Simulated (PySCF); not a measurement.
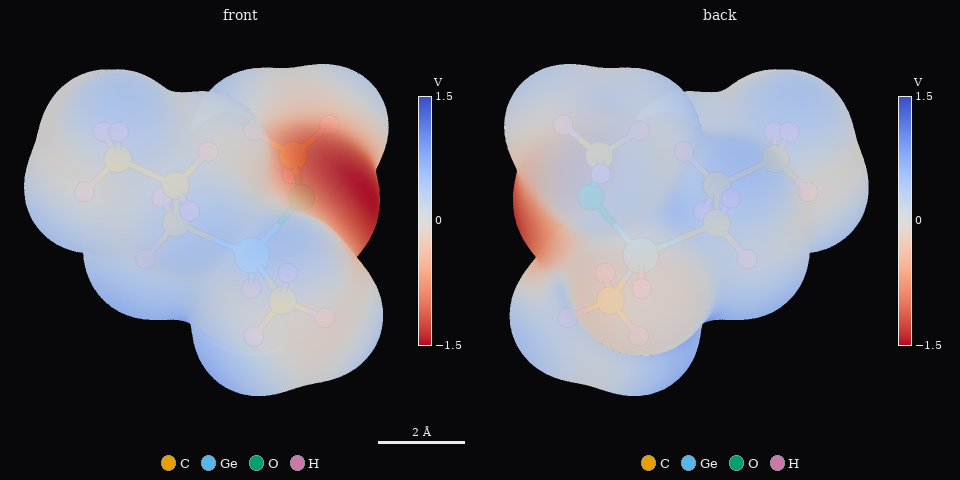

The picture shows: C$_{5}$H$_{14}$GeO. The electrostatic potential painted on the density surface at 0.001 e/bohr³, seen from the front and from behind; red is negative and blue positive.

Geometry: PBE0-D3(BJ)/def2-SVP.

Theory: PySCF 2.14.0, wB97X-D/def2-SVPD, SCF density, gas phase.

```yaml
atoms:
  - { symbol: C, position_ang: [-2.7195, 1.1114, -0.1930] }
  - { symbol: C, position_ang: [-1.4659, 0.2940, 0.0810] }
  - { symbol: C, position_ang: [-0.5160, 0.2246, -1.1120] }
  - { symbol: Ge, position_ang: [1.1178, -0.7808, -0.7318] }
  - { symbol: C, position_ang: [0.7687, -2.5945, -0.1439] }
  - { symbol: O, position_ang: [1.9243, -0.0230, 0.6794] }
  - { symbol: C, position_ang: [2.3393, 1.3063, 0.6143] }
  - { symbol: H, position_ang: [-3.3798, 1.1504, 0.6873] }
  - { symbol: H, position_ang: [-2.4661, 2.1485, -0.4660] }
  - { symbol: H, position_ang: [-3.2994, 0.6849, -1.0273] }
  - { symbol: H, position_ang: [-1.7548, -0.7282, 0.3820] }
  - { symbol: H, position_ang: [-0.9298, 0.7138, 0.9495] }
  - { symbol: H, position_ang: [-1.0097, -0.2442, -1.9816] }
  - { symbol: H, position_ang: [-0.2312, 1.2396, -1.4390] }
  - { symbol: H, position_ang: [2.1003, -0.7159, -1.9285] }
  - { symbol: H, position_ang: [1.7144, -3.1189, 0.0532] }
  - { symbol: H, position_ang: [0.2059, -3.1538, -0.9053] }
  - { symbol: H, position_ang: [0.1842, -2.5727, 0.7869] }
  - { symbol: H, position_ang: [1.4969, 2.0162, 0.4869] }
  - { symbol: H, position_ang: [2.8471, 1.5695, 1.5570] }
  - { symbol: H, position_ang: [3.0563, 1.4944, -0.2104] }
```

Which sites attract a positive test charge, and which a negative one?

Answer. A positive charge is drawn to the negative regions and a negative charge to the positive ones. The most negative region (about −1.5 V) lies over O6, the most positive (about +0.8 V) over Ge4. O6 is a likely acceptor of a hydrogen bond.

How polar is the molecule by this calculation?

Answer. Its dipole moment is 1.39 D.

Cost: the TDDFT wB97X-D/def2-SVPD run behind this (21 atoms in its input) took 8.2 min on one thread (processor not recorded).
